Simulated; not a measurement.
**InP: single-point calculation**

- system: InP (Fm-3m, 2 atoms in the cell)
- method: DFT, r2SCAN, plane waves, PAW, no spin polarisation

The structure was built on a prototype by a generator. The geometry comes from this level: r2SCAN. It belongs to a series of runs on one base structure; here: basis.ecutwfc = 350. Figures and captions count atoms from 1; the log counts them from 0 in places.

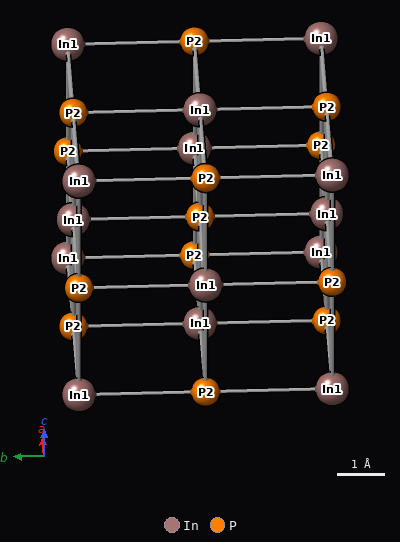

Figure 1. The structure (ball-and-stick view of the cell 4 times as large as that of the calculation, set on its symmetry axes, seen at an oblique angle; atoms are numbered from 1 in the order of the input). Near neighbours in the crystal (not all of them lie inside the picture): In has 6 P at 2.75 Å; P has 6 In at 2.75 Å.

## Input
```yaml
crystal:
  lattice:
    - [0.0, 2.7453630729, 2.7453630729]
    - [2.7453630729, 0.0, 2.7453630729]
    - [2.7453630729, 2.7453630729, 0.0]
  atoms:
    - { symbol: In, position: [0.0, 0.0, 0.0] }
    - { symbol: P, position: [0.5, 0.5, 0.5] }
kpoints:
  mp_grid: { grid: [6, 6, 6] }
hamiltonian:
  xc: r2scan
scf:
  occupations: { method: fermi_dirac, width: 0.02 }
  n_extra_bands: 4
output:
  forces: true
  stress: true
  eigenvalues: true
basis:
  ecutwfc: 350
```

Launched with:
```bash
dft run input.yaml --threads 4 --pin off --max-ram 3686MiB --backend cpu --events-out ev --progress --plain --runs-dir out
```

## The program's output
```
Warning: basis.ecutwfc = 350 eV is below the records' recommended 500 eV, and the density's cutoff is lower with it unless basis.ecutrho_ratio is high enough to keep the records' density cutoff: compare with a run at a higher cutoff
scf.n_extra_bands = 4 over 9 filled bands (N_el = 18.0): the run solves 13 bands
Engine: dft, aarch64-unknown-linux-gnu
Pseudopotentials: kind: paw
Pseudopotential: In, paw, valence charge 13, recommended cutoff 500 eV (meta_gga), In.paw
Pseudopotential: P, paw, valence charge 5, recommended cutoff 500 eV (meta_gga), P.paw
Functional definition: r2SCAN
  parameter k0 = 0.174
  parameter k1 = 0.065
  parameter a1 = 4.9479
  exchange = r2scan_x(k0 = k0, k1 = k1, a1 = a1)
  correlation = r2scan_c
Crystal: 2 atoms, lattice volume = 41.384 Å³
Basis set: ecut = 350 eV, 609 PW (Γ), exchange–correlation on 96×96×96 points (64 copies of the dense FFT grid, shifted against one another)
Bands: 13, of which v1, the nominal top of the filled ones, is band 9 counted from 1 (8 counted from 0)
Symmetry: 48 space group operations
Space group: Fm-3m (ITA 225), of the structure as read, at distance tolerance 3.5e-5 Å
k-points: 16 of 216
Non-local potential: In, projectors of the file, l = 0: 2, l = 1: 2, l = 2: 2, l = 3: 2
Non-local potential: P, projectors of the file, l = 0: 2, l = 1: 2, l = 2: 2
PAW form: soft (Blöchl's): semilocal exchange-correlation on the pseudo side does not see the compensation charge
PAW frozen core: In, regenerated for the run's functional (the file was generated under x = pbe(κ = 0.804, μ = 0.2195149727645171), c = pbe(β = 0.06672455060314922))
PAW frozen core: P, regenerated for the run's functional (the file was generated under x = pbe(κ = 0.804, μ = 0.2195149727645171), c = pbe(β = 0.06672455060314922))
PAW one-centre angular grid: In, 590 points (default); XC on 289 of its mesh's 2783 points in the sphere
PAW one-centre angular grid: P, 302 points (default); XC on 160 Gauss nodes
Initial density: superposition of atomic densities (neutral atoms: chi_scale 0, normalization atom), corrected by the library's trained network
Initial wavefunctions: pseudopotential atomic-orbital guess
Functional: x = r2scan, c = r2scan; τ floored in thin density (d = 2e-4 eV/Å³)
SCF iter   1: F=—  HF=-6371.158847 eV  |F-HF|=—  |Δ(HF+E_count)|=         —  Δρ=7.62e-3  dr2=2.44e-2  dr2_τ=5.28e-3  ethr=1.77e-3  ⟨swp⟩=6.1  Hψ=1337  notcnv=0
preconditioner: auto → Kerker (q_TF=auto, 2.375 Å⁻¹)  [metal: Δε(μ)=0.044 eV  Ē_g=15.758 eV  σ=0.020 eV  W_gap=0.46  n_scr=14 (ndim 8)  ℏωp=24.5 eV  f_vac=0.000  D(μ)=3.13/eV (n_scr^D=26)]
SCF iter   2: F=—  HF=-6371.171432 eV  |F-HF|=—  |Δ(HF+E_count)|=   1.26e-2  Δρ=2.72e-3  dr2=3.06e-3  dr2_τ=9.39e-5  ethr=1.35e-4  ⟨swp⟩=3.5  Hψ=553  notcnv=0
SCF iter   3: F=—  HF=-6371.170808 eV  |F-HF|=—  |Δ(HF+E_count)|=   6.24e-4  Δρ=7.83e-4  dr2=2.08e-4  dr2_τ=2.13e-5  ethr=1.70e-5  ⟨swp⟩=3.1  Hψ=417  notcnv=0
SCF iter   4: F=—  HF=-6371.170806 eV  |F-HF|=—  |Δ(HF+E_count)|=   1.17e-6  Δρ=1.74e-4  dr2=1.10e-5  dr2_τ=1.41e-6  ethr=1.15e-6  ⟨swp⟩=2.8  Hψ=352  notcnv=0
SCF iter   5: F=—  HF=-6371.170807 eV  |F-HF|=—  |Δ(HF+E_count)|=   1.03e-6  Δρ=4.89e-5  dr2=1.14e-6  dr2_τ=2.70e-8  ethr=6.10e-8  ⟨swp⟩=2.9  Hψ=375  notcnv=0
SCF iter   6: F=-6371.170808 eV  HF=-6371.170808 eV  |F-HF|=1.89e-9  |Δ(HF+E_count)|=   1.26e-7  Δρ=6.16e-6  dr2=1.75e-8  dr2_τ=3.39e-9  ethr=5.56e-10  ⟨swp⟩=4.6  Hψ=1087  notcnv=0
SCF 1 converged in 6 iterations: F = -6371.170808 eV  dr2 = 1.75e-8
  greatest PAW one-centre occupation: 0.982 electrons in one spin orbital (limit 2), on the In atom at site 0 (counted from 0), in its partial waves of l = 2
```

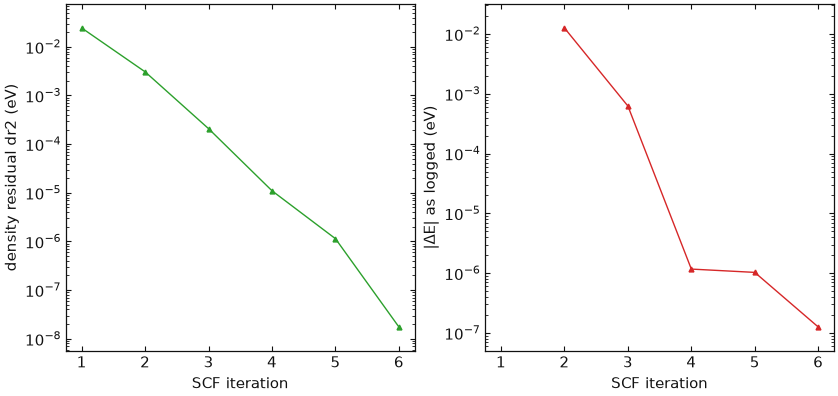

Figure 2. Convergence of the self-consistent field: density residual dr2 and size of the energy change against the SCF iteration. The residual falls at every step.

```
SCF converged after 6 iterations
Free energy (F): -6371.170808 eV
Harris-Foulkes:  -6371.170808 eV  (|F-HF|=1.89e-9)
Internal energy: -6371.166624 eV  (E = F + TS)
E sigma→0 (E₀):  -6371.168716 eV
Entropy (-TS):   -0.004184 eV (-2.092 meV/atom)
Fermi energy:    9.356174 eV
--- Per-component energies (eV) ---
  E_band       = -16.632745
  E_kinetic    = 312.321840
  E_local      = -1180.149549  (includes V_loc(G=0)·N_el)
  E_nonlocal   = 401.831273
  E_hartree    = 465.867934
  E_xc         = -259.060226
  E_vxc        = -171.101954  (∫ρ·V_xc dr)
  E_paw        = -4760.765104  (= ΣΔE_a)
  E_vpaw       = -321.331291  (= ΣTr[D̂ρ^β])
  E_aug_tail   = 0.000071  (compensation charges beyond the density's cutoff)
  E_vtau       = 10.062504  (kinetic-family band-sum trace: ∫τ·v_τ [+ j·A + Jᵃ·Aᵃ] dr)
  E_ewald      = -1352.087565
  E_core_change = 0.874704  (= ΣΔE_core)
  E_smearing   = -0.004184  (= −TS)
  E_closure    = -0.000000  (closes the sum)
  Σ components = -6371.170808   (vs F -6371.170808, Δ=0.00e0)
--- Forces (eV/Å), atoms counted from 1 ---
  atom   1  In    -0.00000000     0.00000000     0.00000000
  atom   2  P      0.00000000     0.00000000    -0.00000000
  max |Σ_I F_I| component: 8.55e-31 eV/Å
--- Stress (GPa, compression-positive) ---
        0.677242       0.000000       0.000000
        0.000000       0.677242       0.000000
        0.000000       0.000000       0.677242
  P = ⅓ Tr σ = 0.6772 GPa (6.772 kbar)
--- Band table (eV; the first three rows and the last of 16) ---
  k-point 0: bands = ["-5.3284", "-5.3284", "-5.3020", "-5.3020", "-5.3020", "-3.3003", "9.0685", "9.0685", "9.0685", "10.6752", "16.9388", "16.9388", "16.9388"]
  k-point 1: bands = ["-5.3451", "-5.3451", "-5.3034", "-5.2815", "-5.2815", "-2.9349", "6.7353", "9.1374", "9.1374", "12.3727", "15.7299", "15.9784", "15.9784"]
  k-point 2: bands = ["-5.3834", "-5.3834", "-5.3105", "-5.2353", "-5.2353", "-1.9354", "3.9638", "9.3591", "9.3591", "12.6625", "13.9627", "13.9627", "15.4090"]
  k-point 15: bands = ["-5.6396", "-5.3191", "-5.3182", "-5.2280", "-5.1778", "0.1912", "4.6894", "4.8826", "5.9921", "10.6722", "15.1380", "16.1547", "18.3355"]
```

## Key numbers

- outcome: converged
- space group (tolerance 0.01 Å): Fm-3m (225)
- electrons treated: 18
- free energy: −6371.1708 eV
- Fermi energy: 9.356 eV
- band gap: none (metallic)
- pressure: 0.68 GPa
- largest force (length of the vector): under 0.001 eV/Å
- hardware: 4 threads of Arm Neoverse V2, 24 GiB of memory available, shared host
- wall time: 0.52 s (CPU time 1.4 s)
- peak memory: 0.34 GiB

## Notes

Settings chosen away from the usual ones: basis.ecutwfc = 350. The program warns: the cutoff is below the recommended one.
